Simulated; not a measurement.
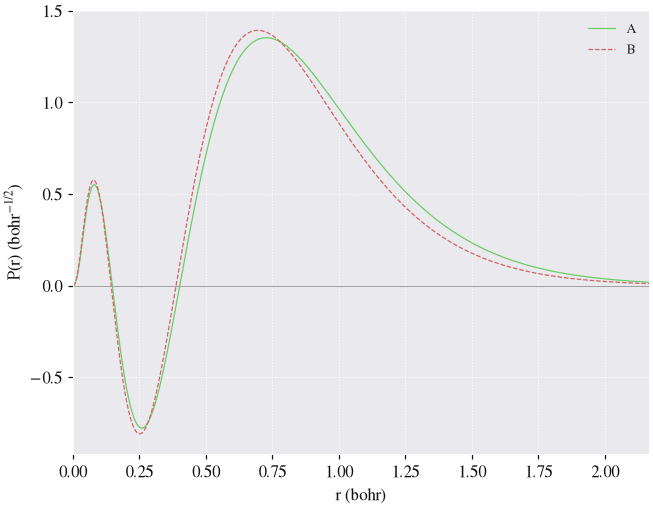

Two nuclei with the same 78 electrons, [Xe] 4f14 5d10, were computed: Am¹⁷⁺; Bk¹⁹⁺. Computed with the in-house radial solver: scalar-relativistic Kohn-Sham, PBE, spin-unpolarised, spherical densities, finite nucleus.

The plot shows P(r) = r R(r) of the 5d orbital in both runs (large components where relativistic).

**Which curve belongs to which run?**

A is Am¹⁷⁺ (⟨r⟩ = 0.773 bohr, eigenvalue −416.1 eV); B is Bk¹⁹⁺ (⟨r⟩ = 0.734 bohr, eigenvalue −489.6 eV). The larger nuclear charge pulls the orbital in.

Cost: of two timed runs behind this, the shorter needed 9.9 s of wall time and the longer 15 s, on one thread (processor not recorded).
